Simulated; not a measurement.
**C9O: single-point calculation**

- system: C9O (slab, 10 atoms in the cell)
- method: DFT PBE+D3(BJ), scalar-relativistic, plane waves, PAW, PAW set soft_1, no spin polarisation

Figures and captions count atoms from 1; the log counts them from 0 in places.

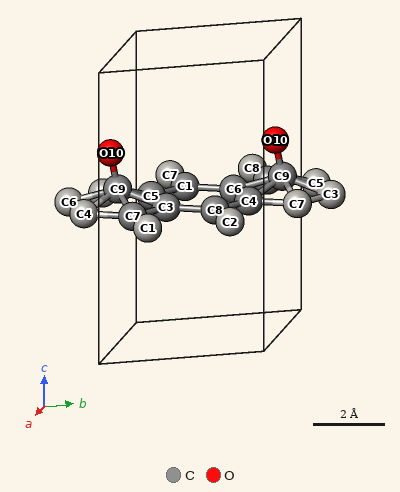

**Figure 1.** The input geometry (ball-and-stick view of the cell of the calculation, with the vacuum cut short, seen slightly off an axis; neighbours outside the cell are drawn fainter; atoms are numbered from 1 in the order of the input). An atom can appear more than once, as a periodic image. Near neighbours in the periodic cell (some may lie outside the picture): C has 3 C at 1.42 Å; C has 4 C at 1.42 to 1.50 Å; C has 6 C at 1.50 Å and 1 O at 1.16 Å; O has 1 C at 1.16 Å.

Key numbers

- outcome: converged
- electrons treated: 42
- free energy: −2806.3621 eV
- work function, top face: 5.34 eV
- work function, bottom face: 3.46 eV
- Fermi energy: −1.587 eV
- gap on the k-point mesh: none (metallic)
- work function (upper face): 5.34 eV
- largest force (length of the vector): 15.009 eV/Å
- hardware: 1 thread of AMD EPYC (Zen 5), 32 GiB of memory available, shared host
- wall time: 6 s
- peak memory: 0.54 GiB

Warnings of the run: the exchange-correlation potential is rough where the density is thin.

Input
```yaml
crystal:
  lattice:
    - [4.9314011433, 1.0e-10, 0.0]
    - [-2.4657005717, 4.2707186663, 0.0]
    - [0.0, 0.0, 18.0]
  atoms:
    - { symbol: C, position: [0.1666666667, 0.3333333333, 0.2222222222] }
    - { symbol: C, position: [0.1666666667, 0.8333333333, 0.2222222222] }
    - { symbol: C, position: [0.6666666667, 0.3333333333, 0.2222222222] }
    - { symbol: C, position: [0.6666666667, 0.8333333333, 0.2222222222] }
    - { symbol: C, position: [0.3333333333, 0.1666666667, 0.2222222222] }
    - { symbol: C, position: [0.3333333333, 0.6666666667, 0.2222222222] }
    - { symbol: C, position: [0.8333333333, 0.1666666667, 0.2222222222] }
    - { symbol: C, position: [0.8333333333, 0.6666666667, 0.2222222222] }
    - { symbol: C, position: [0.5, 0.0, 0.2477777778] }
    - { symbol: O, position: [0.5351498326, -0.0351498326, 0.310026331] }
basis:
  ecutwfc: 420
kpoints:
  mp_grid: { grid: [6, 6, 1] }
hamiltonian:
  xc: pbe
  pseudopotentials: { kind: paw, paw: { folder: soft_1 } }
  dispersion: d3bj
scf:
  occupations: { method: gaussian, width: 0.1 }
output:
  forces: true
  eigenvalues: true
  write_density: true
  write_potential: true
  elf: true
  volumetric_format: npy
efield:
  axis: 3
  dipole_correction: true
  ramp_width: 0.04
```

Command:
```bash
dft run input.yaml --threads 1 --pin off --max-ram 3072MiB --backend cpu --events-out ev --progress --plain --runs-dir out
```

Output
```
Engine: dft, x86_64-unknown-linux-gnu
Pseudopotentials: kind: paw
Pseudopotential: C, paw, valence charge 4, recommended cutoff 420 eV (normal), [file]
Pseudopotential: O, paw, valence charge 6, recommended cutoff 420 eV (normal), [file]
Functional definition: PBE
  parameter kappa = 0.804
  parameter beta = 0.06672455060314922
  exchange = pbe_x(kappa = kappa, mu = beta*pi^2/3)
  correlation = pbe_c(beta = beta)
Crystal: 10 atoms, lattice volume = 379.091 Å³
Basis set: ecut = 420 eV, 7375 PW (Γ), exchange–correlation on 72×72×250 points (8 copies of the dense FFT grid, shifted against one another)
Bands: 31, of which v1, the nominal top of the filled ones, is band 21 counted from 1 (20 counted from 0)
Symmetry: 2 space group operations
Space group: Cm (ITA 8), of the structure as read, at distance tolerance 7.2e-5 Å
k-points: 13 of 36 (time reversal used)
Non-local potential: C, projectors of the file, l = 0: 2, l = 1: 2, l = 2: 1
Non-local potential: O, projectors of the file, l = 0: 2, l = 1: 2, l = 2: 1
PAW form: soft (Blöchl's): semilocal exchange-correlation on the pseudo side does not see the compensation charge
PAW one-centre angular grid: C, 110 points (default); XC on 64 Gauss nodes
PAW one-centre angular grid: O, 110 points (default); XC on 64 Gauss nodes
Initial density: superposition of atomic densities (neutral atoms: chi_scale 0, normalization atom)
Initial wavefunctions: pseudopotential atomic-orbital guess
Functional: x = pbe(κ = 0.804, μ = 0.2195149727645171), c = pbe(β = 0.06672455060314922)
SCF iter   1: F=—  HF=-2811.007688 eV  |F-HF|=—  |Δ(HF+E_count)|=         —  Δρ=6.43e-2  dr2=1.35e1  ethr=3.10e-3  p=0.000 e·Å  D=2.22e-7 V/Å  ΔV_dip=-0.00 eV  dr2_dipole=1.42e-1  V_vac-E_F(+/−)=7.14/7.14 eV  ⟨swp⟩=8.8  Hψ=2600  notcnv=0
efield: sawtooth ramp at fractional position 0.7461 (placed from the atoms, in the widest stretch of the axis that holds none; the zero of the levels goes with the place), width 0.0400; the density the first Hamiltonian is built on has a dipole p = 0.000 e·Å; the dipole correction subtracts the counter field D = 2.22e-7 V/Å, which shifts the + side's vacuum level by -0.00 eV against the − side's; the planar-averaged density in the ramp window peaks in size at 4.5e-7 e/Å³
preconditioner: auto → LDOS  [metal: Δε(μ)=0.076 eV  Ē_g=15.053 eV  σ=0.100 eV  W_gap=0.36  n_scr=52 (ndim 8)  ℏωp=11.8 eV  f_vac=0.734  D(μ)=3.10/eV (n_scr^D=6)  β→1.0]
SCF iter   2: F=—  HF=-2806.466326 eV  |F-HF|=—  |Δ(HF+E_count)|=    4.54e0  Δρ=2.75e-2  dr2=1.57e0  ethr=3.10e-3  p=-0.112 e·Å  D=-5.36e-2 V/Å  ΔV_dip=0.96 eV  dr2_dipole=1.61e-4  V_vac-E_F(+/−)=4.60/3.63 eV  ⟨swp⟩=4.9  Hψ=1283  notcnv=0  defer=37
SCF iter   3: F=—  HF=-2806.375837 eV  |F-HF|=—  |Δ(HF+E_count)|=   9.05e-2  Δρ=7.24e-3  dr2=1.36e-1  ethr=3.10e-3  p=-0.217 e·Å  D=-1.04e-1 V/Å  ΔV_dip=1.86 eV  dr2_dipole=5.07e-4  V_vac-E_F(+/−)=5.55/3.68 eV  ⟨swp⟩=2.5  Hψ=880  notcnv=0  defer=43
SCF iter   4: F=—  HF=-2806.363133 eV  |F-HF|=—  |Δ(HF+E_count)|=   1.27e-2  Δρ=1.83e-3  dr2=1.07e-2  ethr=3.23e-4  p=-0.217 e·Å  D=-1.04e-1 V/Å  ΔV_dip=1.87 eV  dr2_dipole=4.44e-6  V_vac-E_F(+/−)=5.39/3.52 eV  ⟨swp⟩=2.2  Hψ=709  notcnv=0  defer=43
SCF iter   5: F=—  HF=-2806.362471 eV  |F-HF|=—  |Δ(HF+E_count)|=   6.62e-4  Δρ=7.65e-4  dr2=2.49e-3  ethr=2.56e-5  p=-0.220 e·Å  D=-1.05e-1 V/Å  ΔV_dip=1.89 eV  dr2_dipole=1.14e-5  V_vac-E_F(+/−)=5.34/3.46 eV  ⟨swp⟩=3.1  Hψ=699  notcnv=0  defer=43
SCF iter   6: F=—  HF=-2806.362177 eV  |F-HF|=—  |Δ(HF+E_count)|=   2.94e-4  Δρ=3.28e-4  dr2=3.31e-4  ethr=5.93e-6  p=-0.220 e·Å  D=-1.05e-1 V/Å  ΔV_dip=1.89 eV  dr2_dipole=6.74e-7  V_vac-E_F(+/−)=5.35/3.46 eV  ⟨swp⟩=2.5  Hψ=635  notcnv=0  defer=43
SCF iter   7: F=—  HF=-2806.362177 eV  |F-HF|=—  |Δ(HF+E_count)|=   1.69e-7  Δρ=6.75e-5  dr2=1.89e-5  ethr=7.89e-7  p=-0.219 e·Å  D=-1.05e-1 V/Å  ΔV_dip=1.88 eV  dr2_dipole=8.70e-13  V_vac-E_F(+/−)=5.34/3.46 eV  ⟨swp⟩=2.9  Hψ=684  notcnv=0  defer=43
SCF iter   8: F=—  HF=-2806.362078 eV  |F-HF|=—  |Δ(HF+E_count)|=   9.91e-5  Δρ=1.77e-5  dr2=1.41e-6  ethr=4.51e-8  p=-0.219 e·Å  D=-1.05e-1 V/Å  ΔV_dip=1.88 eV  dr2_dipole=5.86e-10  V_vac-E_F(+/−)=5.34/3.46 eV  ⟨swp⟩=2.5  Hψ=633  notcnv=0  defer=43
SCF iter   9: F=-2806.362080 eV  HF=-2806.362080 eV  |F-HF|=4.14e-7  |Δ(HF+E_count)|=   1.36e-6  Δρ=4.83e-6  dr2=9.37e-8  ethr=2.38e-10  p=-0.219 e·Å  D=-1.05e-1 V/Å  ΔV_dip=1.88 eV  dr2_dipole=1.00e-9  V_vac-E_F(+/−)=5.34/3.46 eV  ⟨swp⟩=24.8  Hψ=4778  notcnv=0
SCF 1 converged in 9 iterations: F = -2806.362080 eV  dr2 = 9.37e-8
  greatest PAW one-centre occupation: 0.889 electrons in one spin orbital (limit 2), on the O atom at site 9 (counted from 0), in its partial waves of l = 0
```

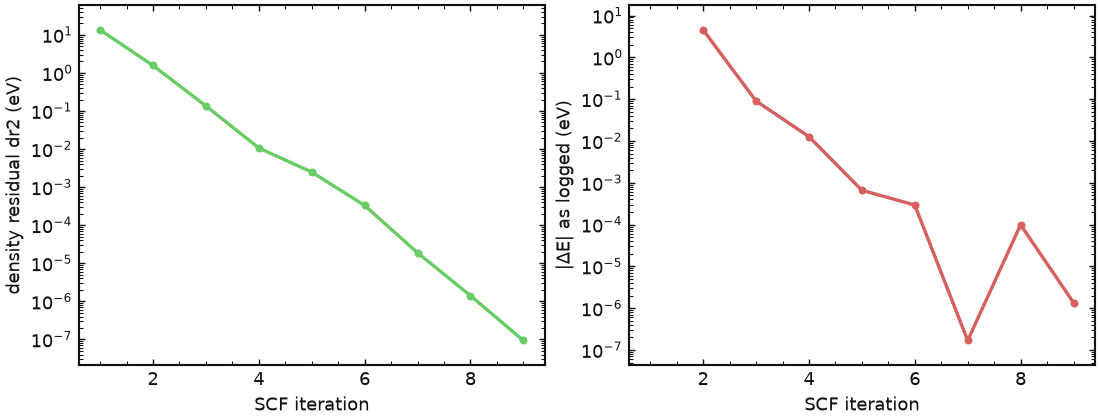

**Figure 2.** Convergence of the self-consistent field: density residual dr2 and size of the energy change against the SCF iteration. The residual falls at every step.

```
WARN: The output density's exchange-correlation potential varies sharply where the density is thin. Do not read a vacuum level from v_tot or v_xc, or from such a field of the output density. On a cell that repeats whose density bears no net charge and no dipole along the vacuum's axis use v_es (v_loc + v_h of the components); under efield.dipole_correction with no amplitude use v_es + v_field, which holds any external_charges[].barrier, or the levels of the report's work_function block, which leave it out; under a non-zero efield.amplitude the vacuum is tilted and has no level; on a cell that repeats and bears such a dipole with no correction it is tilted too, and efield.dipole_correction with no amplitude gives each side of its ramp a level where efield: is served; in a cell that repeats whose density bears a net charge (total_charge, or a fill off its count) it is curved and has none; of a slab under crystal.periodic whose density bears no net charge use v_es, which has a level on each side, short of where the two are joined; of another it falls or rises all the way out and has none; of a slab beside external_charges read slab_vacuum_level instead, which it has where they leave it neutral. The grid or the basis barely resolves most such structure, and the values can differ between equally converged runs; as a rule a tighter scf.convergence.dr2_threshold does not remove it. Where the density itself ripples (under the LDA too) a higher basis.ecutwfc lessens it. The files hold the spikes' plane waves up to the density's cutoff. Files: v_tot_of_output_density and the like, and their columns of v_z.tsv (output.write_potential); v_xc_of_output_density and the like, and their columns of v_comp_z.tsv (output.write_potential_components). Measured: with its Gaussian average of σ = 0.25 Å subtracted twice, the exchange-correlation potential is over 0.1 eV at 74 of the grid points where the equally averaged density (valence and model cores) is under 1e-3 e/Å³, and 0.178 eV at the most among them, at an averaged density of 8.3e-4 e/Å³. The input density's (outcome.potential() and, of a run that writes arrays, v_tot and v_xc) is over 0.1 eV, so measured, at 3148 points of its own thin density, 0.203 eV at the most. See output.write_potential in the manual, Limitations
SCF converged after 9 iterations
Free energy (F): -2806.362080 eV
Harris-Foulkes:  -2806.362080 eV  (|F-HF|=4.14e-7)
Internal energy: -2806.349006 eV  (E = F + TS)
E sigma→0 (E₀):  -2806.355543 eV
Entropy (-TS):   -0.013074 eV (-1.307 meV/atom)
Fermi energy:    -1.586572 eV
Dipole field:    D = -0.104611 V/Å  (p = -0.219159 e·Å, saw-weighted, corrected)
Work function:   Φ+ = 5.3445 eV   Φ− = 3.4615 eV
Levels:          The Fermi level and band energies are counted from a zero that moves with the ramp; work functions are not
--- Per-component energies (eV) ---
  E_band       = -552.501613
  E_kinetic    = 1009.350154
  E_local      = -18616.704270  (includes V_loc(G=0)·N_el)
  E_nonlocal   = 267.345555
  E_hartree    = 8764.724638
  E_xc         = -500.996670
  E_vxc        = -620.984683  (∫ρ·V_xc dr)
  E_paw        = -1067.498266  (= ΣΔE_a)
  E_vpaw       = -118.697427  (= ΣTr[D̂ρ^β])
  E_aug_tail   = 0.000976  (compensation charges beyond the density's cutoff)
  E_efield     = 0.011463  (sawtooth field / dipole correction)
  E_vefield    = -2.264617  (∫n·V_field dr)
  E_ewald      = 7338.246510
  E_disp       = -0.829097  (pairwise vdW)
  E_smearing   = -0.013074  (= −TS)
  E_closure    = -0.000000  (closes the sum)
  Σ components = -2806.362080   (vs F -2806.362080, Δ=0.00e0)
--- Forces (eV/Å), atoms counted from 1 ---
  atom   1  C     -0.63137357     0.36452370     1.10203431
  atom   2  C     -3.78418461    -2.01020417    -4.11497470
  atom   3  C     -0.15120442     4.28230209    -4.11497470
  atom   4  C      6.11766257    -3.53203413    -5.33303058
  atom   5  C     -3.30335254     1.90719148    -3.48082975
  atom   6  C     -0.68253267    -6.03063630    -5.24237934
  atom   7  C      4.88141790     3.60640879    -5.24237934
  atom   8  C     -0.94605335     0.54620416     1.08850953
  atom   9  C     -1.97939981     1.14280701    10.33913151
  atom  10  O      0.47890038    -0.27649327    14.99878557
  max |Σ_I F_I| component: 1.20e-4 eV/Å
--- Band table (eV; the first three rows and the last of 13) ---
  k-point 0: bands = ["-29.3487", "-23.8917", "-22.1454", "-21.7892", "-20.0475", "-17.5718", "-17.2448", "-17.2350", "-12.5120", "-12.4930", "-11.2141", "-10.8647", "-9.0278", "-8.5063", "-8.3082", "-7.7485", "-7.7461", "-5.4278", "-3.4986", "-3.4356", "-2.0547", "-1.9083", "-1.8836", "-1.3701", "0.5400", "0.5867", "1.1652", "2.6246", "2.8473", "2.8696", "3.0946"]
  k-point 1: bands = ["-29.3299", "-23.8819", "-22.4458", "-21.8444", "-19.6655", "-18.4227", "-16.9114", "-15.9288", "-12.9175", "-12.6684", "-11.1083", "-11.0877", "-9.2092", "-8.8002", "-8.3624", "-8.0769", "-7.9420", "-5.8211", "-3.9449", "-3.2701", "-1.9302", "-1.6206", "-1.3313", "-0.7455", "0.8183", "1.1386", "1.4219", "2.8591", "3.1559", "3.3149", "3.6004"]
  k-point 2: bands = ["-29.2914", "-23.8466", "-22.9081", "-21.9467", "-19.4540", "-18.4349", "-16.0328", "-14.2077", "-13.7440", "-13.5095", "-11.1248", "-10.8058", "-10.1762", "-9.5077", "-9.0211", "-8.4441", "-7.8868", "-6.1131", "-4.6474", "-3.2945", "-1.6039", "-1.0017", "-0.5897", "0.6005", "1.6503", "2.0704", "2.4938", "3.5473", "3.9335", "4.0323", "4.6972"]
  k-point 12: bands = ["-29.2710", "-23.9593", "-22.6223", "-22.3795", "-19.5671", "-18.0173", "-14.8448", "-14.7695", "-14.3681", "-12.3862", "-11.8561", "-10.9682", "-10.4726", "-9.9446", "-9.3501", "-8.3585", "-7.9860", "-6.2107", "-4.9029", "-3.5274", "-1.0602", "-0.8361", "-0.4501", "1.4358", "2.8946", "3.1848", "3.2732", "3.2876", "3.3446", "4.6045", "4.7018"]
```

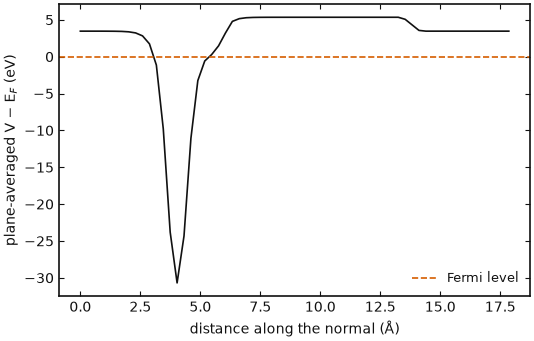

**Figure 3.** Plane average of the electrostatic potential energy of an electron across the cell, from the Fermi level. The vacuum level lies 5.34 eV above the Fermi level on the upper side and 3.46 eV on the lower.

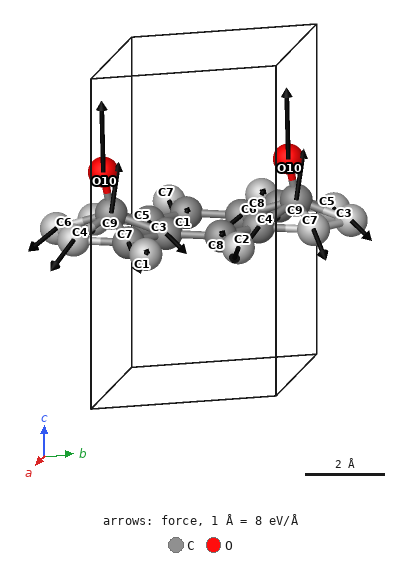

**Figure 4.** Forces on the atoms as black arrows (ball-and-stick view of the cell of the calculation, with the vacuum cut short, seen slightly off an axis; neighbours outside the cell are drawn fainter; atoms are numbered from 1 in the order of the input). The largest act on O10 (15.01 eV/Å); C9 (10.59 eV/Å); C4 (8.85 eV/Å); C6, C7 (8.02 eV/Å), among others. The geometry is not a stationary point of this energy.

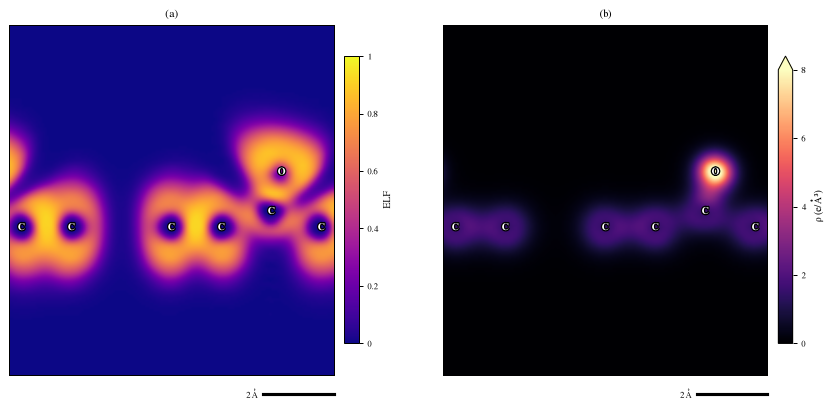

**Figure 5.** (a) electron localisation function; (b) valence pseudo-density on the (110) plane of the calculation cell, a cut from vacuum to vacuum. Atoms in the plane: C and O. C–O (1.16 Å): ρ is about 3.9 e/Å³ halfway; the ELF peaks at about 0.85 between the atoms (inside overlapping PAW spheres, so only a guide) (a double or triple bond). C–C (1.42 Å): ρ at the midpoint is about 1.9 e/Å³; the ELF peaks at about 0.90 between the atoms (a covalent bond). C–C (1.50 Å): the density is about 1.5 e/Å³ at the midpoint; the ELF peaks at about 0.65 between the atoms. The density dies away to nearly zero in the vacuum. Core electrons are frozen (PAW), so the fields are smoothed inside the atomic spheres.

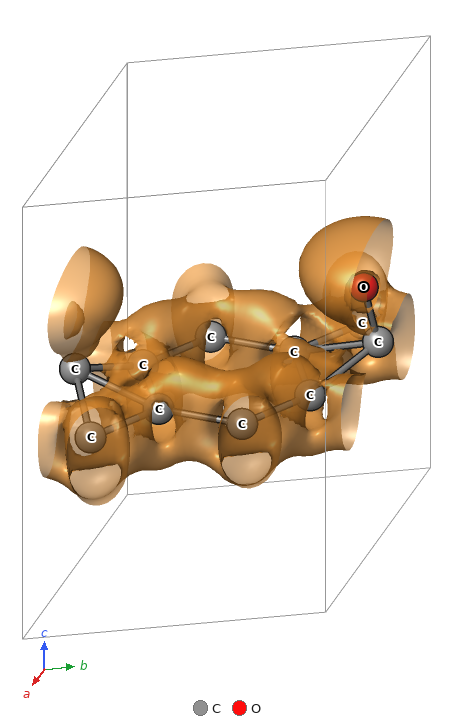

**Figure 6.** Isosurface of the ELF at 0.65 (orange), seen at an oblique angle. Only the valence region is drawn (cores and ρ < 0.01 e/Å³ removed). Sticks mark near contacts. Values along the shortest contacts: C–O (1.16 Å): the ELF peaks at about 0.85 between the atoms (inside overlapping PAW spheres, so only a guide); a double or triple bond.
